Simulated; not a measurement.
**Single-point calculation of Dy**

The run: single-point calculation of Dy (P6₃/mmc, 2 atoms in the cell). Method and program: DFT, LDA (PW92), plane waves (420 eV) with PAW, scalar-relativistic, spin-polarised.

It belongs to a series of runs on one base structure; here: volume × 1.08. Figures and captions count atoms from 1; the log counts them from 0 in places.

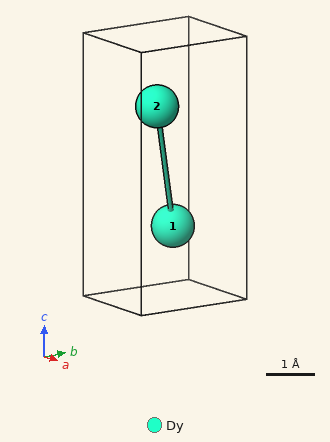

**Figure 1.** The input geometry (ball-and-stick view of the cell of the calculation, seen slightly off an axis; atoms are numbered from 1 in the order of the input).

The input
```yaml
crystal:
  lattice:
    - [3.4900816512, 0.0, 0.0]
    - [-1.7450408256, 3.0224993712, 0.0]
    - [0.0, 0.0, 5.5825362856]
  atoms:
    - { symbol: Dy, position: [0.3333333333, 0.6666666667, 0.25], spin: 4.698 }
    - { symbol: Dy, position: [0.6666666667, 0.3333333333, 0.75], spin: 4.698 }
hamiltonian:
  xc: lda
  pseudopotentials:
    kind: paw
    paw:
      Dy: "pseudopotentials/Dy.paw"
basis:
  ecutwfc: 420
  fft_grid_basis: typed
kpoints:
  mp_grid: { grid: [14, 14, 8], shift: [0, 0, 0] }
magnetization:
  spin_polarized: true
scf:
  occupations: { method: fermi_dirac, width: 0.05 }
output:
  stress: true
```

What the program printed
```
Warning: [file] the record states the generating functional pbe (its physics header spells it `PBE`), which answers neither for hamiltonian.xc's functional nor for the lda family's — results may be inconsistent (PPs are generated against a specific XC)
Warning: where this run starts from atoms, the 4f shell of Dy (site 0, from 0) starts with a moment of 4.54 μB, by Hund's first rule and in the place of the 4.70 μB that the deck gives it, the electrons of either spin spread evenly over its orbitals. The first iterations hold it so, then one of them chooses the order of the orbitals in the run's own bands; that SCF has its whole band count from the start. From atoms the spins of two such shells start parallel, and a state with them opposed can lie lower; the other sense is tried behind the close alone, where the run goes by scf.lower_state_search: standard or full and nothing bars that. To start from spheres of the given moment, with no order chosen, type scf.initial_density.shell_occupations: []
Warning: where this run starts from atoms, the 4f shell of Dy (site 1, from 0) starts with a moment of 4.54 μB, by Hund's first rule and in the place of the 4.70 μB that the deck gives it, the electrons of either spin spread evenly over its orbitals. The first iterations hold it so, then one of them chooses the order of the orbitals in the run's own bands; that SCF has its whole band count from the start. From atoms the spins of two such shells start parallel, and a state with them opposed can lie lower; the other sense is tried behind the close alone, where the run goes by scf.lower_state_search: standard or full and nothing bars that. To start from spheres of the given moment, with no order chosen, type scf.initial_density.shell_occupations: []
Engine: dft, x86_64-unknown-linux-gnu
Pseudopotentials: kind: paw
Pseudopotential: Dy, paw, valence charge 20, recommended cutoff 420 eV (normal), [file]
Functional definition: SPW92
  exchange = slater_x
  correlation = pw_c
Crystal: 2 atoms, lattice volume = 58.889 Å³
Basis set: ecut = 420 eV, 1117 PW (Γ)
Bands: 30, of which v1, the nominal top of the filled ones, is band 20 counted from 1 (19 counted from 0)
Symmetry: 24 space group operations
Space group: P63/mmc (ITA 194), of the structure as read, at distance tolerance 3.9e-5 Å
Magnetic group: BNS 194.263 (UNI 1493), of the structure as read, at distance tolerance 3.9e-5 Å
k-points: 120 of 1568
Non-local potential: Dy, projectors of the file, l = 0: 3, l = 1: 2, l = 2: 2, l = 3: 3
PAW form: soft (Blöchl's): semilocal exchange-correlation on the pseudo side does not see the compensation charge
PAW frozen core: Dy, regenerated for the run's functional, and the local potential with it (the file was generated under x = pbe(κ = 0.804, μ = 0.2195149727645171), c = pbe(β = 0.06672455060314922))
PAW one-centre angular grid: Dy, 590 points (default); XC on 64 Gauss nodes
Initial density: superposition of atomic densities (chi_scale 0.1, normalization cell)
Initial wavefunctions: pseudopotential atomic-orbital guess
Functional: x = slater, c = lda
SCF iter   1: F=—  HF=-20782.407746 eV  |F-HF|=—  |Δ(HF+E_count)|=         —  Δρ=2.91e-2 (↑7.06e-3 ↓2.91e-2)  dr2=6.06e-1  dr2_m=7.45e-2  M=9.163 μB ∫|m|=9.197 μB  β_m=0.30  ethr=3.10e-3  ⟨swp⟩=5.5  Hψ=27049  notcnv=0  defer=54
preconditioner: auto → Kerker (q_TF=auto, 2.558 Å⁻¹)  [metal: Δε(μ)=0.001 eV  Ē_g=10.026 eV  σ=0.050 eV  W_gap=0.01  n_scr=22 (ndim 8)  ℏωp=29.0 eV  f_vac=0.000  D(μ)=14.82/eV (n_scr^D=310)]
spin=Collinear: Kerker preconditioning applied to the charge; magnetization (m = ρ↑ − ρ↓) channel mixes plain (no charge-response kernel on spin).
SCF iter   2: F=—  HF=-20781.414293 eV  |F-HF|=—  |Δ(HF+E_count)|=   9.93e-1  Δρ=2.02e-2 (↑3.19e-3 ↓2.02e-2)  dr2=2.40e-1  dr2_m=5.37e-2  M=9.172 μB ∫|m|=9.211 μB  β_m=0.65  ethr=1.51e-3  ⟨swp⟩=2.3  Hψ=12439  notcnv=0  defer=3
SCF iter   3: F=—  HF=-20781.783652 eV  |F-HF|=—  |Δ(HF+E_count)|=   3.69e-1  Δρ=1.65e-2 (↑7.18e-3 ↓1.65e-2)  dr2=2.79e-1  dr2_m=1.18e-2  M=9.217 μB ∫|m|=9.315 μB  β_m=0.54  ethr=6.00e-4  ⟨swp⟩=2.8  Hψ=12843  notcnv=0  defer=3
SCF iter   4: F=—  HF=-20780.628147 eV  |F-HF|=—  |Δ(HF+E_count)|=    1.16e0  Δρ=2.65e-3 (↑1.51e-3 ↓2.65e-3)  dr2=7.29e-3  dr2_m=1.23e-3  M=9.229 μB ∫|m|=9.335 μB  β_m=0.77  ethr=6.00e-4  ⟨swp⟩=3.1  Hψ=15523  notcnv=0  defer=4
SCF iter   5: F=—  HF=-20780.581574 eV  |F-HF|=—  |Δ(HF+E_count)|=         —  Δρ=1.20e-2 (↑9.90e-4 ↓1.20e-2)  dr2=1.08e-2  dr2_m=1.96e-2  M=9.312 μB ∫|m|=9.374 μB  β_m=0.77  ethr=1.82e-5  ⟨swp⟩=2.1  Hψ=14760  notcnv=0  defer=4
Mixer restart at iter 5: flushing history
SCF iter   6: F=—  HF=-20780.642601 eV  |F-HF|=—  |Δ(HF+E_count)|=         —  Δρ=1.38e-2 (↑1.94e-3 ↓1.38e-2)  dr2=8.79e-2  dr2_m=2.44e-2  M=9.488 μB ∫|m|=9.525 μB  β_m=0.77  ethr=1.82e-5  ⟨swp⟩=2.7  Hψ=13815  notcnv=0  defer=12
Mixer restart at iter 6: flushing history
SCF iter   7: F=—  HF=-20780.681424 eV  |F-HF|=—  |Δ(HF+E_count)|=         —  Δρ=8.43e-3 (↑4.90e-3 ↓8.43e-3)  dr2=6.37e-2  dr2_m=2.20e-3  M=9.448 μB ∫|m|=9.461 μB  β_m=0.77  ethr=1.82e-5  ⟨swp⟩=3.7  Hψ=21553  notcnv=0  defer=32
Mixer restart at iter 7: flushing history
SCF iter   8: F=—  HF=-20780.741987 eV  |F-HF|=—  |Δ(HF+E_count)|=   6.06e-2  Δρ=8.01e-3 (↑8.01e-3 ↓6.89e-3)  dr2=9.37e-2  dr2_m=3.21e-4  M=9.472 μB ∫|m|=9.492 μB  β_m=0.50  ethr=1.82e-5  ⟨swp⟩=4.6  Hψ=26270  notcnv=0  defer=39
SCF iter   9: F=—  HF=-20780.645768 eV  |F-HF|=—  |Δ(HF+E_count)|=   9.62e-2  Δρ=1.48e-3 (↑1.02e-3 ↓1.48e-3)  dr2=1.49e-4  dr2_m=6.98e-4  M=9.456 μB ∫|m|=9.469 μB  β_m=0.78  ethr=1.82e-5  ⟨swp⟩=3.0  Hψ=20921  notcnv=0  defer=40
SCF iter  10: F=—  HF=-20780.649300 eV  |F-HF|=—  |Δ(HF+E_count)|=   3.53e-3  Δρ=1.52e-3 (↑3.32e-4 ↓1.52e-3)  dr2=9.73e-4  dr2_m=4.21e-4  M=9.438 μB ∫|m|=9.445 μB  β_m=0.89  ethr=3.72e-7  ⟨swp⟩=2.3  Hψ=13649  notcnv=0  defer=39
SCF iter  11: F=—  HF=-20780.650667 eV  |F-HF|=—  |Δ(HF+E_count)|=   1.37e-3  Δρ=4.92e-4 (↑2.76e-4 ↓4.92e-4)  dr2=2.93e-4  dr2_m=1.23e-5  M=9.416 μB ∫|m|=9.423 μB  β_m=0.90  ethr=3.72e-7  ⟨swp⟩=2.8  Hψ=13974  notcnv=0  defer=36
SCF iter  12: F=—  HF=-20780.650634 eV  |F-HF|=—  |Δ(HF+E_count)|=   3.35e-5  Δρ=8.83e-5 (↑8.83e-5 ↓7.49e-5)  dr2=1.32e-5  dr2_m=1.19e-6  M=9.409 μB ∫|m|=9.417 μB  β_m=0.95  ethr=3.72e-7  ⟨swp⟩=2.0  Hψ=12986  notcnv=0  defer=34
SCF iter  13: F=—  HF=-20780.650633 eV  |F-HF|=—  |Δ(HF+E_count)|=   7.60e-7  Δρ=4.62e-5 (↑2.08e-5 ↓4.62e-5)  dr2=7.27e-7  dr2_m=3.81e-7  M=9.407 μB ∫|m|=9.416 μB  β_m=0.97  ethr=3.30e-8  ⟨swp⟩=2.2  Hψ=11592  notcnv=0  defer=34
SCF iter  14: F=—  HF=-20780.650637 eV  |F-HF|=—  |Δ(HF+E_count)|=   3.66e-6  Δρ=7.33e-6 (↑3.02e-6 ↓7.33e-6)  dr2=2.44e-8  dr2_m=8.94e-9  M=9.407 μB ∫|m|=9.416 μB  β_m=0.99  ethr=1.82e-9  ⟨swp⟩=2.6  Hψ=14566  notcnv=0  defer=34
SCF iter  15: F=—  HF=-20780.650637 eV  |F-HF|=—  |Δ(HF+E_count)|=   2.59e-8  Δρ=2.45e-6 (↑1.01e-6 ↓2.45e-6)  dr2=2.13e-9  dr2_m=1.24e-9  M=9.407 μB ∫|m|=9.417 μB  β_m=0.99  ethr=6.11e-11  ⟨swp⟩=2.7  Hψ=14478  notcnv=0  defer=34
SCF iter  16: F=-20780.650637 eV  HF=-20780.650637 eV  |F-HF|=3.95e-8  |Δ(HF+E_count)|=   1.40e-8  Δρ=1.00e-5 (↑1.34e-6 ↓1.00e-5)  dr2=4.14e-8  dr2_m=1.40e-8  M=9.407 μB ∫|m|=9.416 μB  ethr=5.32e-12  ⟨swp⟩=2.2  Hψ=25632  notcnv=0
SCF 1 converged in 16 iterations: F = -20780.650637 eV  dr2 = 4.14e-8
  greatest PAW one-centre occupation: 0.999 electrons in one spin orbital (limit 2), on the Dy atom at site 1 (counted from 0), in its partial waves of l = 0
Symmetry: 4 space group operations
k-points: 285 of 1568 (time reversal used)
SCF iter   1: F=—  HF=-20782.407717 eV  |F-HF|=—  |Δ(HF+E_count)|=         —  Δρ=2.91e-2 (↑7.05e-3 ↓2.91e-2)  dr2=6.05e-1  dr2_m=7.46e-2  M=9.163 μB ∫|m|=9.197 μB  β_m=0.30  ethr=3.10e-3  ⟨swp⟩=5.5  Hψ=64555  notcnv=0  defer=140
spin=Collinear: Kerker preconditioning applied to the charge; magnetization (m = ρ↑ − ρ↓) channel mixes plain (no charge-response kernel on spin).
SCF iter   2: F=—  HF=-20781.415002 eV  |F-HF|=—  |Δ(HF+E_count)|=   9.93e-1  Δρ=2.02e-2 (↑3.19e-3 ↓2.02e-2)  dr2=2.40e-1  dr2_m=5.38e-2  M=9.172 μB ∫|m|=9.211 μB  β_m=0.65  ethr=1.51e-3  ⟨swp⟩=2.3  Hψ=29393  notcnv=0  defer=3
SCF iter   3: F=—  HF=-20781.781252 eV  |F-HF|=—  |Δ(HF+E_count)|=   3.66e-1  Δρ=1.64e-2 (↑7.17e-3 ↓1.64e-2)  dr2=2.78e-1  dr2_m=1.18e-2  M=9.217 μB ∫|m|=9.315 μB  β_m=0.54  ethr=6.00e-4  ⟨swp⟩=2.8  Hψ=30545  notcnv=0  defer=3
SCF iter   4: F=—  HF=-20780.627974 eV  |F-HF|=—  |Δ(HF+E_count)|=    1.15e0  Δρ=2.65e-3 (↑1.51e-3 ↓2.65e-3)  dr2=7.27e-3  dr2_m=1.23e-3  M=9.229 μB ∫|m|=9.335 μB  β_m=0.77  ethr=6.00e-4  ⟨swp⟩=3.1  Hψ=36800  notcnv=0  defer=5
SCF iter   5: F=—  HF=-20780.581575 eV  |F-HF|=—  |Δ(HF+E_count)|=         —  Δρ=1.39e-2 (↑9.97e-4 ↓1.39e-2)  dr2=1.41e-2  dr2_m=2.60e-2  M=9.315 μB ∫|m|=9.373 μB  β_m=0.77  ethr=1.82e-5  ⟨swp⟩=2.1  Hψ=35051  notcnv=0  defer=5
Mixer restart at iter 5: flushing history
iteration 5: the lowest order of the open f orbitals that was found in this iteration's bands is taken; the next order that was found lies 8 meV over it there
SCF iter   6: F=—  HF=-20780.648747 eV  |F-HF|=—  |Δ(HF+E_count)|=         —  Δρ=1.47e-2 (↑2.09e-3 ↓1.47e-2)  dr2=1.01e-1  dr2_m=2.75e-2  M=9.502 μB ∫|m|=9.534 μB  β_m=0.77  ethr=1.82e-5  ⟨swp⟩=2.7  Hψ=33316  notcnv=0  defer=35
Mixer restart at iter 6: flushing history
SCF iter   7: F=—  HF=-20780.696306 eV  |F-HF|=—  |Δ(HF+E_count)|=         —  Δρ=9.34e-3 (↑5.28e-3 ↓9.34e-3)  dr2=7.61e-2  dr2_m=2.94e-3  M=9.462 μB ∫|m|=9.469 μB  β_m=0.77  ethr=1.82e-5  ⟨swp⟩=4.6  Hψ=57795  notcnv=0  defer=54
Mixer restart at iter 7: flushing history
SCF iter   8: F=—  HF=-20780.767309 eV  |F-HF|=—  |Δ(HF+E_count)|=   7.10e-2  Δρ=8.72e-3 (↑8.72e-3 ↓7.48e-3)  dr2=1.10e-1  dr2_m=4.04e-4  M=9.487 μB ∫|m|=9.502 μB  β_m=0.52  ethr=1.82e-5  ⟨swp⟩=4.8  Hψ=65690  notcnv=0  defer=64
SCF iter   9: F=—  HF=-20780.653435 eV  |F-HF|=—  |Δ(HF+E_count)|=   1.14e-1  Δρ=2.08e-3 (↑8.09e-4 ↓2.08e-3)  dr2=3.61e-4  dr2_m=9.60e-4  M=9.471 μB ∫|m|=9.478 μB  β_m=0.79  ethr=1.82e-5  ⟨swp⟩=3.1  Hψ=50814  notcnv=0  defer=70
SCF iter  10: F=—  HF=-20780.659413 eV  |F-HF|=—  |Δ(HF+E_count)|=   5.98e-3  Δρ=1.64e-3 (↑4.00e-4 ↓1.64e-3)  dr2=1.18e-3  dr2_m=4.95e-4  M=9.455 μB ∫|m|=9.458 μB  β_m=0.89  ethr=9.02e-7  ⟨swp⟩=2.6  Hψ=35704  notcnv=0  defer=69
SCF iter  11: F=—  HF=-20780.660603 eV  |F-HF|=—  |Δ(HF+E_count)|=   1.19e-3  Δρ=6.25e-4 (↑2.77e-4 ↓6.25e-4)  dr2=3.96e-4  dr2_m=2.18e-5  M=9.439 μB ∫|m|=9.441 μB  β_m=0.93  ethr=9.02e-7  ⟨swp⟩=2.2  Hψ=30001  notcnv=0  defer=68
SCF iter  12: F=—  HF=-20780.660639 eV  |F-HF|=—  |Δ(HF+E_count)|=   3.59e-5  Δρ=8.93e-5 (↑8.93e-5 ↓8.76e-5)  dr2=8.00e-6  dr2_m=2.33e-6  M=9.430 μB ∫|m|=9.432 μB  β_m=0.96  ethr=9.02e-7  ⟨swp⟩=2.0  Hψ=30908  notcnv=0  defer=68
SCF iter  13: F=—  HF=-20780.660648 eV  |F-HF|=—  |Δ(HF+E_count)|=   9.73e-6  Δρ=3.99e-5 (↑1.23e-5 ↓3.99e-5)  dr2=6.17e-7  dr2_m=1.58e-7  M=9.428 μB ∫|m|=9.431 μB  β_m=0.98  ethr=2.00e-8  ⟨swp⟩=2.1  Hψ=29497  notcnv=0  defer=68
SCF iter  14: F=—  HF=-20780.660649 eV  |F-HF|=—  |Δ(HF+E_count)|=   1.01e-6  Δρ=2.84e-5 (↑8.72e-6 ↓2.84e-5)  dr2=4.37e-7  dr2_m=9.31e-8  M=9.428 μB ∫|m|=9.431 μB  β_m=0.99  ethr=1.54e-9  ⟨swp⟩=3.0  Hψ=35619  notcnv=0  defer=68
SCF iter  15: F=—  HF=-20780.660650 eV  |F-HF|=—  |Δ(HF+E_count)|=   5.29e-7  Δρ=1.63e-5 (↑3.79e-6 ↓1.63e-5)  dr2=4.22e-8  dr2_m=3.97e-8  M=9.428 μB ∫|m|=9.432 μB  β_m=1.00  ethr=1.09e-9  ⟨swp⟩=2.0  Hψ=30612  notcnv=0  defer=68
SCF iter  16: F=—  HF=-20780.660650 eV  |F-HF|=—  |Δ(HF+E_count)|=   4.79e-7  Δρ=9.69e-6 (↑3.14e-6 ↓9.69e-6)  dr2=4.01e-8  dr2_m=1.07e-8  M=9.428 μB ∫|m|=9.432 μB  β_m=1.00  ethr=1.05e-10  ⟨swp⟩=2.8  Hψ=37550  notcnv=0  defer=68
SCF iter  17: F=—  HF=-20780.660650 eV  |F-HF|=—  |Δ(HF+E_count)|=   6.44e-9  Δρ=5.62e-6 (↑2.46e-6 ↓5.62e-6)  dr2=7.24e-9  dr2_m=5.96e-9  M=9.428 μB ∫|m|=9.432 μB  β_m=1.00  ethr=1.00e-10  ⟨swp⟩=2.0  Hψ=30631  notcnv=0  defer=68
SCF iter  18: F=—  HF=-20780.660650 eV  |F-HF|=—  |Δ(HF+E_count)|=   5.83e-8  Δρ=3.03e-6 (↑1.31e-6 ↓3.03e-6)  dr2=7.06e-9  dr2_m=5.53e-10  M=9.428 μB ∫|m|=9.432 μB  β_m=1.00  ethr=1.81e-11  ⟨swp⟩=2.0  Hψ=28459  notcnv=0  defer=68
SCF iter  19: F=-20780.660650 eV  HF=-20780.660650 eV  |F-HF|=4.96e-8  |Δ(HF+E_count)|=   4.94e-9  Δρ=1.02e-5 (↑1.26e-6 ↓1.02e-5)  dr2=4.54e-8  dr2_m=1.40e-8  M=9.428 μB ∫|m|=9.432 μB  ethr=1.77e-11  ⟨swp⟩=3.0  Hψ=65293  notcnv=0
SCF 2 converged in 19 iterations: F = -20780.660650 eV  dr2 = 4.54e-8
SCF converged after 19 iterations
Magnetization: 9.4284 μB (24.7142 up, 15.2858 down)
Absolute magnetization: 9.4315 μB (∫|ρ↑−ρ↓|, with the PAW one-centre terms)
Spin contamination: 0.1717 ħ² per cell (⟨S²⟩ above its minimum at these occupations)
Per-site moments (μB) at R_I (Å): [(4.6946278317281305, 1.4200668920488349), (4.694627831728124, 1.4200668920488349)]
Free energy (F): -20780.660650 eV
Harris-Foulkes:  -20780.660650 eV  (|F-HF|=4.96e-8)
Internal energy: -20780.514578 eV  (E = F + TS)
E sigma→0 (E₀):  -20780.587614 eV
Entropy (-TS):   -0.146073 eV (-73.036 meV/atom)
Fermi energy:    13.091234 eV
--- Per-component energies (eV) ---
  E_band       = 21.123253
  E_kinetic    = 737.931296
  E_local      = -6705.495161  (includes V_loc(G=0)·N_el)
  E_nonlocal   = 1563.521563
  E_hartree    = 2762.094271
  E_xc         = -363.794435
  E_vxc        = -420.829639  (∫ρ·V_xc dr)
  E_paw        = -13391.046677  (= ΣΔE_a)
  E_vpaw       = -678.171207  (= ΣTr[D̂ρ^β])
  E_aug_tail   = -0.000006  (compensation charges beyond the density's cutoff)
  E_ewald      = -5386.874470
  E_core_change = 3.149041  (= ΣΔE_core)
  E_smearing   = -0.146073  (= −TS)
  E_closure    = 0.000000  (closes the sum)
  Σ components = -20780.660650   (vs F -20780.660650, Δ=0.00e0)
--- Stress (GPa, compression-positive) ---
       -1.857608       0.165762       0.000000
        0.165762      -2.049014       0.000000
        0.000000       0.000000      -2.025320
  P = ⅓ Tr σ = -1.9773 GPa (-19.773 kbar)
--- Band table (eV; the first three rows and the last of 570) ---
  k-point 0 ↑: bands = ["-33.8760", "-33.7923", "-10.1865", "-9.4321", "-9.4312", "-9.3053", "-9.3040", "-9.2775", "7.9604", "9.5705", "9.5732", "9.5802", "9.5941", "9.6424", "9.6502", "9.6601", "9.6666", "9.9682", "9.9806", "9.9863", "10.0555", "10.0809", "10.0997", "10.8873", "14.7135", "15.1171", "15.1273", "15.3075", "15.8433", "15.8544"]
  k-point 1 ↑: bands = ["-33.8729", "-33.7955", "-10.1546", "-9.4273", "-9.4265", "-9.3151", "-9.3102", "-9.3089", "8.0838", "9.5616", "9.5812", "9.5853", "9.5902", "9.6375", "9.6480", "9.6613", "9.6694", "9.9672", "9.9864", "9.9869", "10.0579", "10.0805", "10.0955", "10.8387", "14.5459", "15.0518", "15.0618", "15.1982", "15.7424", "15.7534"]
  k-point 2 ↑: bands = ["-33.8639", "-33.8046", "-10.0628", "-9.4234", "-9.4137", "-9.4104", "-9.3240", "-9.3228", "8.4387", "9.5561", "9.5807", "9.5847", "9.6004", "9.6257", "9.6439", "9.6645", "9.6727", "9.9687", "9.9856", "10.0009", "10.0644", "10.0731", "10.0894", "10.6442", "14.2335", "14.9089", "14.9555", "14.9653", "15.5036", "15.5142"]
  k-point 284 ↓: bands = ["-31.8502", "-31.8502", "-8.7884", "-8.7884", "-8.0913", "-8.0913", "-8.0814", "-8.0814", "11.4288", "11.4288", "12.8123", "12.8123", "12.9966", "12.9966", "13.0714", "13.0714", "13.2319", "13.2319", "13.2983", "13.2983", "13.3838", "13.3838", "13.3888", "13.3888", "13.7604", "13.7604", "15.7371", "15.7371", "17.1032", "17.1032"]
```

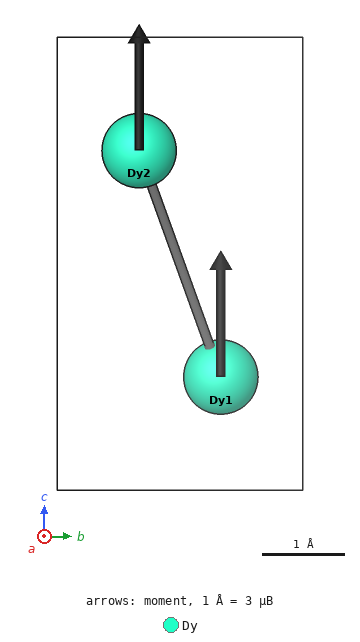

**Figure 2.** Magnetic moments of the sites as black arrows (ball-and-stick view of the cell of the calculation, along the a axis; atoms are numbered from 1 in the order of the input); small moments hardly show. The run is collinear, so the axis drawn is arbitrary. Site moments: Dy1, Dy2 (4.69 μB). They are counted near the atoms and needn't add up to the moment of the cell.

Results in brief

- outcome: converged
- space group (tolerance 0.01 Å): P6₃/mmc (194)
- electrons treated: 40
- free energy: −20780.6607 eV
- Fermi energy: 13.091 eV
- net moment of the cell: 9.43 μB
- integrated absolute moment: 9.43 μB
- pressure: −1.98 GPa
- hardware: 4 threads of an x86-64 CPU, shared host
- wall time: 71 s (CPU time 4.3 min)
- peak memory: 1.1 GiB

The electronic state found may not be the lowest one. Warnings of the run: the search outside the symmetry group is no proof of a minimum; an open shell starts evenly filled, which can trap a high state; the PAW datasets were made with another functional.
